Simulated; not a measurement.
# Stretching the linear K chain, part 2 of 3

Aim: how do moment and conductance of the linear K chain follow its length?

DFT PBEsol, plane waves, PAW; relaxation of a chain's period (the session's first sound run).

So far. Step 2 (Relaxing the period): The cell's length comes to 4.252 Å with no moment. That is +13 % against the start, more than a small adjustment.

## (3) At a set period, period over the relaxed period 0.88, k-mesh 1×1×22

This step: DFT PBEsol, plane waves, PAW; channels and complex bands of a perfect chain.

The period is set to 0.88 times the relaxed one: shorter bonds widen the bands.

The cell differs from the one that the last finished run ended in (c 4.252 → 3.742 Å).

Input file input.yaml:

```yaml
crystal:
  lattice:
    - [7.5, 0.0, 0.0]
    - [0.0, 7.5, 0.0]
    - [0.0, 0.0, 3.7417970991]
  atoms:
    - { symbol: K, position: [0.5, 0.5, 0.0], spin: 0.5 }
magnetization:
  spin_polarized: true
kpoints:
  mp_grid: { grid: [1, 1, 22] }
scf:
  occupations: { method: fermi_dirac, width: 0.05 }
hamiltonian:
  xc: pbesol
output:
  transmission:
    e_range: [-2, 2]
    de: 0.035
    kmesh: [1, 1]
    reduced_basis: true
    leads: [[0, 0]]
  stress: true
```

Started as:

```sh
$ dft run input.yaml --threads 4 --pin off --max-ram 8192MiB --backend cpu --events-out ev --progress --plain --runs-dir out
```

Numbers of over 12 decimals in the logs are rounded to 6 here.

The program printed:

```text
[...]
Crystal: 1 atoms, lattice volume = 210.476 Å³
Basis set: ecut = 420 eV, 4109 PW (Γ)
Bands: 9, of which v1, the nominal top of the filled ones, is band 5 counted from 1 (4 counted from 0)
Symmetry: 16 space group operations
[...]
k-points: 12 of 22
[...]
Starting moments: Σ|m| = 0.5 μB on 1 of 1 site
[...]
SCF iter  12: F=-1515.722980 eV  HF=-1515.722980 eV  |F-HF|=6.59e-12  |Δ(HF+E_count)|=  4.54e-10  Δρ=2.48e-8 (↑2.01e-8 ↓2.48e-8)  dr2=2.71e-13  dr2_m=9.22e-13  M=-0.000 μB ∫|m|=0.000 μB  ethr=1.71e-12  ⟨swp⟩=2.5  Hψ=432  notcnv=0
SCF 1 converged in 12 iterations: F = -1515.722980 eV  dr2 = 2.71e-13
[...]
transmission: 10 of 60 steps passed
transmission: 15 of 60 steps passed
[...]
transmission: 60 of 60 steps passed
SCF converged after 12 iterations
Magnetization: -0.0000 μB (4.5000 up, 4.5000 down)
Absolute magnetization: 0.0000 μB (∫|ρ↑−ρ↓|, with the PAW one-centre terms)
[...]
Per-site moments (μB) at R_I (Å): [(3.2722990435046144e-7, 1.543491)]
Free energy (F): -1515.722980 eV
[...]
Internal energy: -1515.718738 eV  (E = F + TS)
E sigma→0 (E₀):  -1515.720859 eV
Entropy (-TS):   -0.004242 eV (-4.242 meV/atom)
Fermi energy:    -1.263306 eV
[...]
--- Stress (GPa, compression-positive) ---
       -0.581844       0.000000       0.000000
        0.000000      -0.581844       0.000000
        0.000000       0.000000       0.644943
  P = ⅓ Tr σ = -0.1729 GPa (-1.729 kbar)
--- Band table (eV; the first three rows and the last of 24) ---
[...]
--- Transmission ---
  basis      : 497 plane waves across, 5 finite elements along
  points     : 1, standing for a mesh of 1 x 1
  filling    : by the input's occupations and mesh, since the crystals that have channels conduct as metals do. If one of these is a semiconductor, that mesh has misplaced its level
  energies   : 115 from -2.000000 to 1.990000 eV about the Fermi level, 0.035000 eV apart; the leads are filled to 0.000000 eV, and channels, transmission and decay are at -0.005000 eV
  crystal 0  : K1, at the sites [0, 0], period 3.7418 Å: whole cells are its period
    offset         : up to 0.0000 Å between an atom of the period and one for which it stands
    filled         : 4.8 meV over the level at which it is neutral
    channels       : 1.000000e0 up, 1.000000e0 down
    conductance    : 1.3774e14 S/m² at 300 K; may be off by some 0.0 % by where its bands' edges are placed, 0.0 % from the distance to neutral
```

Elapsed: 15 s, on 4 threads of Intel Xeon 6975P-C (Granite Rapids), shared host; peak memory 0.5 GiB.

In the SCF lines HF is the Harris–Foulkes energy and dr2 the Hartree energy of the density residual, in eV; the loop may stop once dr2 is under the threshold and the program's other checks hold. Hψ counts applications of the Hamiltonian.

Numbers from this step:

```
energy at zero smearing                                   : -1515.7209 eV
channels at the energy nearest the Fermi level, spin up   : 1
channels at the energy nearest the Fermi level, spin down : 1
conductance of the lead as this run defines it            : 1.0000 G₀
band gap                                                  : 0 eV
```

Open channels of the lead against energy, zero at the Fermi level:

```tsv
energy (eV)	spin up	spin down
-0.9850	0	0
-0.7400	1	1
-0.4950	1	1
-0.2500	1	1
-0.0050	1	1
0.2400	1	1
0.4850	1	1
0.7650	1	1
1.0100	1	1
1.2550	1	1
1.5000	1	1
1.7450	1	1
```

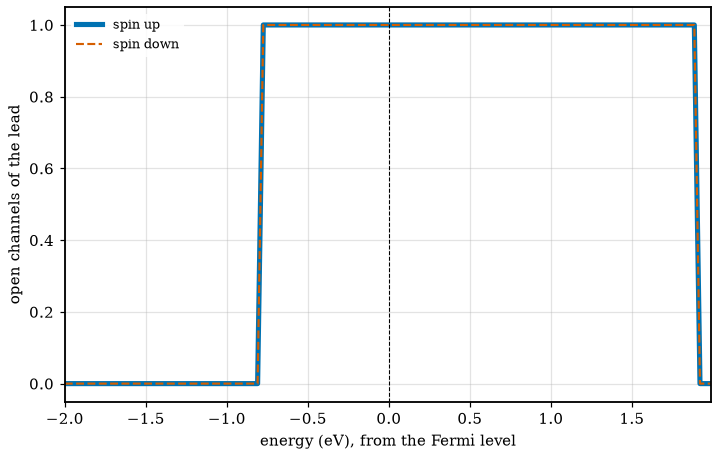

Open channels of the lead against energy.

At the computed energy nearest the Fermi level there are 1 spin-up and 1 spin-down channels, and the thermal average gives 1.000 G₀.

## (4) The chain at a fixed length, period over the relaxed period 0.92, k-mesh 1×1×21

The period is set to 0.92 times the relaxed one: shorter bonds widen the bands.

The cell differs from the one that the last finished run ended in (c 3.742 → 3.912 Å).

input.yaml: that of step 3 with these lines changed.

```diff
@@ -4,3 +4,3 @@
     - [0.0, 7.5, 0.0]
-    - [0.0, 0.0, 3.7417970991]
+    - [0.0, 0.0, 3.9118787855]
   atoms:
@@ -10,3 +10,3 @@
 kpoints:
-  mp_grid: { grid: [1, 1, 22] }
+  mp_grid: { grid: [1, 1, 21] }
 scf:
```

The program printed:

```text
[...]
Crystal: 1 atoms, lattice volume = 220.043 Å³
Basis set: ecut = 420 eV, 4293 PW (Γ)
Bands: 9, of which v1, the nominal top of the filled ones, is band 5 counted from 1 (4 counted from 0)
Symmetry: 16 space group operations
[...]
k-points: 11 of 21
[...]
Starting moments: Σ|m| = 0.5 μB on 1 of 1 site
[...]
--- Transmission ---
  basis      : 497 plane waves across, 5 finite elements along
  points     : 1, standing for a mesh of 1 x 1
[...]
crystal 0  : K1, at the sites [0, 0], period 3.9119 Å: whole cells are its period
[...]
filled         : 12.1 meV under the level at which it is neutral
    channels       : 1.000000e0 up, 1.000000e0 down
[...]
[key lines of the parts left out:]
SCF converged after 12 iterations
Magnetization: -0.0000 μB (4.5000 up, 4.5000 down)
Free energy (F): -1515.752799 eV
Fermi energy:    -1.362311 eV
P = ⅓ Tr σ = -0.2434 GPa (-2.434 kbar)
```

It took 15 s on 4 threads; peak memory 0.5 GiB; 30 s of CPU time.

At the computed energy nearest the Fermi level there are 1 spin-up and 1 spin-down channels, and the thermal average gives 1.000 G₀.

## (5) At a set period, period over the relaxed period 0.96, k-mesh 1×1×20

The period is set to 0.96 times the relaxed one: shorter bonds widen the bands.

The cell differs from the one that the last finished run ended in (c 3.912 → 4.082 Å).

input.yaml: that of step 4 with these lines changed.

```diff
@@ -4,3 +4,3 @@
     - [0.0, 7.5, 0.0]
-    - [0.0, 0.0, 3.9118787855]
+    - [0.0, 0.0, 4.0819604718]
   atoms:
@@ -10,3 +10,3 @@
 kpoints:
-  mp_grid: { grid: [1, 1, 21] }
+  mp_grid: { grid: [1, 1, 20] }
 scf:
```

The program printed:

```text
[...]
Crystal: 1 atoms, lattice volume = 229.610 Å³
Basis set: ecut = 420 eV, 4469 PW (Γ)
Bands: 9, of which v1, the nominal top of the filled ones, is band 5 counted from 1 (4 counted from 0)
Symmetry: 16 space group operations
[...]
k-points: 11 of 20
[...]
Starting moments: Σ|m| = 0.5 μB on 1 of 1 site
[...]
--- Transmission ---
  basis      : 497 plane waves across, 6 finite elements along
  points     : 1, standing for a mesh of 1 x 1
[...]
crystal 0  : K1, at the sites [0, 0], period 4.0820 Å: whole cells are its period
[...]
filled         : 0.4 meV over the level at which it is neutral
    channels       : 1.000000e0 up, 1.000000e0 down
[...]
[key lines of the parts left out:]
SCF converged after 11 iterations
Magnetization: -0.0000 μB (4.5000 up, 4.5000 down)
Free energy (F): -1515.768407 eV
Fermi energy:    -1.419853 eV
P = ⅓ Tr σ = -0.2964 GPa (-2.964 kbar)
```

The job ended after 16 s (4 threads; peak memory 0.5 GiB).

At the computed energy nearest the Fermi level there are 1 spin-up and 1 spin-down channels, and the thermal average gives 1.000 G₀.

## (6) At a set period, period over the relaxed period 1, k-mesh 1×1×19

The period is set to 1.0 times the relaxed one, as the point of reference.

input.yaml: that of step 5 with these lines changed.

```diff
@@ -4,3 +4,3 @@
     - [0.0, 7.5, 0.0]
-    - [0.0, 0.0, 4.0819604718]
+    - [0.0, 0.0, 4.2520421581]
   atoms:
@@ -10,3 +10,3 @@
 kpoints:
-  mp_grid: { grid: [1, 1, 20] }
+  mp_grid: { grid: [1, 1, 19] }
 scf:
```

The program printed:

```text
[...]
Crystal: 1 atoms, lattice volume = 239.177 Å³
Basis set: ecut = 420 eV, 4647 PW (Γ)
Bands: 9, of which v1, the nominal top of the filled ones, is band 5 counted from 1 (4 counted from 0)
Symmetry: 16 space group operations
[...]
k-points: 10 of 19
[...]
Starting moments: Σ|m| = 0.5 μB on 1 of 1 site
[...]
--- Transmission ---
  basis      : 497 plane waves across, 6 finite elements along
  points     : 1, standing for a mesh of 1 x 1
[...]
crystal 0  : K1, at the sites [0, 0], period 4.2520 Å: whole cells are its period
[...]
filled         : 12.7 meV over the level at which it is neutral
    channels       : 1.000000e0 up, 1.000000e0 down
[...]
[key lines of the parts left out:]
SCF converged after 12 iterations
Magnetization: -0.0000 μB (4.5000 up, 4.5000 down)
Free energy (F): -1515.773715 eV
Fermi energy:    -1.467200 eV
P = ⅓ Tr σ = -0.3365 GPa (-3.365 kbar)
```

Run time: 14 s. Hardware: 4 threads; peak memory 0.5 GiB.

The open channels of the lead by energy, zero at the Fermi level:

```tsv
energy (eV)	spin up	spin down
-0.985	0	0
-0.495	1	1
-0.005	1	1
0.485	1	1
1.010	1	1
1.500	0	0
```

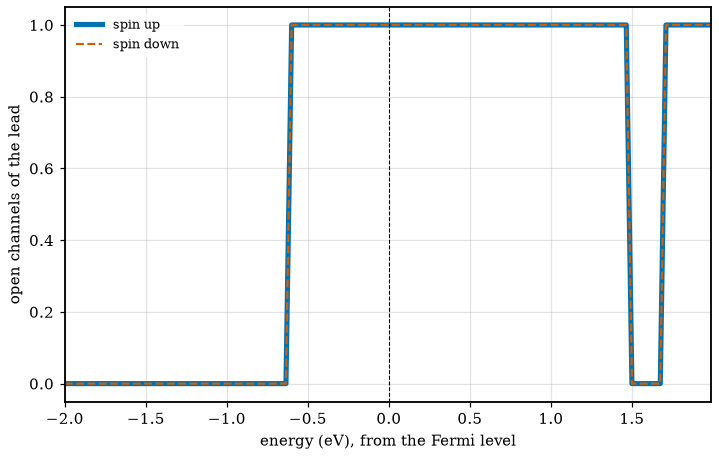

Open channels of the lead, plotted against energy.

At the computed energy nearest the Fermi level there are 1 spin-up and 1 spin-down channels, and the thermal average gives 1.000 G₀.

## (7) The chain at a fixed length, period over the relaxed period 1.04, k-mesh 1×1×19

The period is set to 1.04 times the relaxed one: longer bonds narrow the bands.

The cell differs from the one that the last finished run ended in (c 4.252 → 4.422 Å).

input.yaml: that of step 6 with these lines changed.

```diff
@@ -4,3 +4,3 @@
     - [0.0, 7.5, 0.0]
-    - [0.0, 0.0, 4.2520421581]
+    - [0.0, 0.0, 4.4221238444]
   atoms:
```

The program printed:

```text
[...]
Crystal: 1 atoms, lattice volume = 248.744 Å³
Basis set: ecut = 420 eV, 4935 PW (Γ)
Bands: 9, of which v1, the nominal top of the filled ones, is band 5 counted from 1 (4 counted from 0)
Symmetry: 16 space group operations
[...]
k-points: 10 of 19
[...]
Starting moments: Σ|m| = 0.5 μB on 1 of 1 site
[...]
--- Transmission ---
  basis      : 497 plane waves across, 6 finite elements along
  points     : 1, standing for a mesh of 1 x 1
[...]
crystal 0  : K1, at the sites [0, 0], period 4.4221 Å: whole cells are its period
[...]
filled         : 9.9 meV over the level at which it is neutral
    channels       : 1.000000e0 up, 1.000000e0 down
[...]
[key lines of the parts left out:]
SCF converged after 12 iterations
Magnetization: -0.0000 μB (4.5000 up, 4.5000 down)
Free energy (F): -1515.770429 eV
Fermi energy:    -1.520934 eV
P = ⅓ Tr σ = -0.3650 GPa (-3.650 kbar)
```

The job ended after 13 s (4 threads; peak memory 0.49 GiB).

At the computed energy nearest the Fermi level there are 1 spin-up and 1 spin-down channels, and the thermal average gives 1.000 G₀. The change of length costs 0.004 eV a cell and leaves no moment.

## (8) The chain at a fixed length, period over the relaxed period 1.08, k-mesh 1×1×18

The period is set to 1.08 times the relaxed one: longer bonds narrow the bands.

The cell differs from the one that the last finished run ended in (c 4.422 → 4.592 Å).

input.yaml: that of step 7 with these lines changed.

```diff
@@ -4,3 +4,3 @@
     - [0.0, 7.5, 0.0]
-    - [0.0, 0.0, 4.4221238444]
+    - [0.0, 0.0, 4.5922055308]
   atoms:
@@ -10,3 +10,3 @@
 kpoints:
-  mp_grid: { grid: [1, 1, 19] }
+  mp_grid: { grid: [1, 1, 18] }
 scf:
```

The program printed:

```text
[...]
Crystal: 1 atoms, lattice volume = 258.312 Å³
Basis set: ecut = 420 eV, 5111 PW (Γ)
Bands: 9, of which v1, the nominal top of the filled ones, is band 5 counted from 1 (4 counted from 0)
Symmetry: 16 space group operations
[...]
k-points: 10 of 18
[...]
Starting moments: Σ|m| = 0.5 μB on 1 of 1 site
[...]
--- Transmission ---
  basis      : 497 plane waves across, 6 finite elements along
  points     : 1, standing for a mesh of 1 x 1
[...]
crystal 0  : K1, at the sites [0, 0], period 4.5922 Å: whole cells are its period
[...]
filled         : 5.4 meV over the level at which it is neutral
    channels       : 1.000000e0 up, 1.000000e0 down
[...]
[key lines of the parts left out:]
SCF converged after 12 iterations
Magnetization: -0.0000 μB (4.5000 up, 4.5000 down)
Free energy (F): -1515.761086 eV
Fermi energy:    -1.569208 eV
P = ⅓ Tr σ = -0.3852 GPa (-3.852 kbar)
```

Wall time 13 s (4 threads); peak memory 0.52 GiB.

At the computed energy nearest the Fermi level there are 1 spin-up and 1 spin-down channels, and the thermal average gives 1.000 G₀. The change of length costs 0.013 eV a cell and leaves no moment.

## (9) The chain at a fixed length, period over the relaxed period 1.13, k-mesh 1×1×17

The period is set to 1.13 times the relaxed one: longer bonds narrow the bands.

The cell differs from the one that the last finished run ended in (c 4.592 → 4.805 Å).

input.yaml: that of step 8 with these lines changed.

```diff
@@ -4,3 +4,3 @@
     - [0.0, 7.5, 0.0]
-    - [0.0, 0.0, 4.5922055308]
+    - [0.0, 0.0, 4.8048076387]
   atoms:
@@ -10,3 +10,3 @@
 kpoints:
-  mp_grid: { grid: [1, 1, 18] }
+  mp_grid: { grid: [1, 1, 17] }
 scf:
```

The program printed:

```text
[...]
Crystal: 1 atoms, lattice volume = 270.270 Å³
Basis set: ecut = 420 eV, 5273 PW (Γ)
Bands: 9, of which v1, the nominal top of the filled ones, is band 5 counted from 1 (4 counted from 0)
Symmetry: 16 space group operations
[...]
k-points: 9 of 17
[...]
Starting moments: Σ|m| = 0.5 μB on 1 of 1 site
[...]
--- Transmission ---
  basis      : 497 plane waves across, 6 finite elements along
  points     : 1, standing for a mesh of 1 x 1
[...]
crystal 0  : K1, at the sites [0, 0], period 4.8048 Å: whole cells are its period
[...]
filled         : 2.3 meV under the level at which it is neutral
    channels       : 1.000000e0 up, 1.000000e0 down
[...]
[key lines of the parts left out:]
SCF converged after 12 iterations
Magnetization: 0.0000 μB (4.5000 up, 4.5000 down)
Free energy (F): -1515.742293 eV
Fermi energy:    -1.623517 eV
P = ⅓ Tr σ = -0.3995 GPa (-3.995 kbar)
```

Wall time 11 s (4 threads); peak memory 0.49 GiB.

At the computed energy nearest the Fermi level there are 1 spin-up and 1 spin-down channels, and the thermal average gives 1.000 G₀. The change of length costs 0.032 eV a cell and leaves no moment.

## (10) At a set period, period over the relaxed period 1.2, k-mesh 1×1×16

The period is set to 1.2 times the relaxed one: longer bonds narrow the bands.

The cell differs from the one that the last finished run ended in (c 4.805 → 5.102 Å).

input.yaml: that of step 9 with these lines changed.

```diff
@@ -4,3 +4,3 @@
     - [0.0, 7.5, 0.0]
-    - [0.0, 0.0, 4.8048076387]
+    - [0.0, 0.0, 5.1024505897]
   atoms:
@@ -10,3 +10,3 @@
 kpoints:
-  mp_grid: { grid: [1, 1, 17] }
+  mp_grid: { grid: [1, 1, 16] }
 scf:
```

The program printed:

```text
[...]
Crystal: 1 atoms, lattice volume = 287.013 Å³
Basis set: ecut = 420 eV, 5641 PW (Γ)
Bands: 9, of which v1, the nominal top of the filled ones, is band 5 counted from 1 (4 counted from 0)
Symmetry: 16 space group operations
[...]
k-points: 9 of 16
[...]
Starting moments: Σ|m| = 0.5 μB on 1 of 1 site
[...]
--- Transmission ---
  basis      : 497 plane waves across, 7 finite elements along
  points     : 1, standing for a mesh of 1 x 1
[...]
crystal 0  : K1, at the sites [0, 0], period 5.1025 Å: whole cells are its period
[...]
filled         : 2.3 meV over the level at which it is neutral
    channels       : 1.000000e0 up, 1.000000e0 down
[...]
[key lines of the parts left out:]
SCF converged after 13 iterations
Magnetization: 0.0000 μB (4.5000 up, 4.5000 down)
Free energy (F): -1515.707943 eV
Fermi energy:    -1.672456 eV
P = ⅓ Tr σ = -0.4063 GPa (-4.063 kbar)
```

Wall time 13 s (4 threads); peak memory 0.5 GiB.

At the computed energy nearest the Fermi level there are 1 spin-up and 1 spin-down channels, and the thermal average gives 1.000 G₀. The change of length costs 0.068 eV a cell and leaves no moment.

[end of part 2 of 3]

[Logs are printed without paths, hosts, clocks, repeated set-up lines and the standing remarks that a program may print on its own settings, such as how far it seeks lower states.]

[Hosts, paths, dates, database ids (printed as entryN), source tags and the programs' standing remarks are cut or masked in the printed files.]
